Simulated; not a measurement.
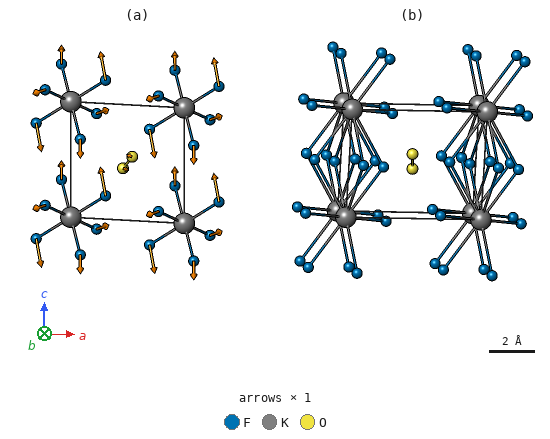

The structure of solid KO$_{2}$F$_{6}$ (a generated structure, set up in P-1) before (left) and after (right) a relaxation, at one scale. The orange arrows give the displacements (the part carried along by the change of the cell is left out), at their true length.

Style: ball-and-stick. Shown: the cell of the calculation, along the b axis.

The start is a swapped structure.

All numbers below come from DFT, PAW plane waves, PBE.

Input
```yaml
crystal:
  lattice:
    - [5.208463, 0.0, 0.0]
    - [-1.100174, 5.134038, 0.0]
    - [-0.058397, -1.073652, 5.175014]
  atoms:
    - { symbol: F, position: [0.306, 0.951, 0.202] }
    - { symbol: F, position: [0.694, 0.049, 0.798] }
    - { symbol: K, position: [0.0, 0.0, 0.0] }
    - { symbol: F, position: [0.227, 0.318, 0.909] }
    - { symbol: F, position: [0.773, 0.682, 0.091] }
    - { symbol: O, position: [0.459, 0.569, 0.448] }
    - { symbol: O, position: [0.541, 0.431, 0.552] }
    - { symbol: F, position: [0.083, 0.764, 0.679] }
    - { symbol: F, position: [0.917, 0.236, 0.321] }
kpoints:
  mp_grid: { grid: [4, 4, 4], shift: [0.5, 0.5, 0.0] }
magnetization:
  spin_polarized: false
scf:
  occupations: { method: fermi_dirac }
  lower_state_search: "off"
hamiltonian:
  pseudopotentials: { kind: paw }
  xc: pbe
basis:
  ecutwfc: 420
  fft_grid_basis: typed
relax:
  max_steps: 40
  cell: { p_target: 0.0 }
output:
  forces: true
  stress: true
  eigenvalues: true
  populations: true
  elf: true
  write_potential: true
  volumetric_format: npy
  dos:
    e_range: [-12, 8]
    de: 0.05
    projected: { site_lists: { F: [F], K: [K], O: [O] } }
  bader: false
checkpoint:
  read: saved_state
```

Run as
```bash
dft run input.yaml --threads 2 --pin off --max-ram 3584MiB --backend cpu --events-out ev --progress --plain --runs-dir out
```

Summarise the run.

Answer. The relaxation stopped without meeting its thresholds, so the last structure isn't shown to be converged. The energy falls by 782 meV per atom in 35 accepted moves (39 points after the start). The largest force component goes from 2 to 0.03 eV/Å. The pressure goes from 7.66 to 0.04 GPa. The line search rejected the trial step at point 5 of the run, counted from 0. The SCF was repeated 3 times at an unchanged geometry on a basis and grid sized afresh for the cell, which shifted the energy by 7.4 meV per atom at most. The largest moves relative to the cell, 1.41 Å, are those of F1 and F2. F1 goes roughly along [−1 1 3]. Largest moves by element: F 1.41 Å, O 0.31 Å. K stays in place. The drawn cell changes as follows: a 5.208 → 6.221 Å (+19.4 %), b 5.251 → 5.036 Å (−4.1 %), c 5.286 → 4.896 Å (−7.4 %), α 101.3° → 95.4°, β 90.6° → 85.9°, γ 102.1° → 107.4°; the volume changes by +5.2 %. Among the contacts that change: F1–K3 4.505 → 2.957 Å, F8–F9 2.986 → 1.579 Å, K3–F8 2.004 → 2.973 Å, F1–K3 (another image) 1.997 → 2.840 Å. New near contacts form: F1–K3 (4.50 → 2.96 Å), F2–K3 (4.50 → 2.96 Å). Bond angles that change, for instance: F1–K3–F8 92.4° → 119.9°, F1–K3–F9 87.6° → 60.1°, F1–K3–F5 91.0° → 103.7°. The space group stays P-1 (No. 2).

Cost: the run behind this (9 atoms in its input) lasted 4.2 min of wall time on 2 threads (processor not recorded). The program was a development build.
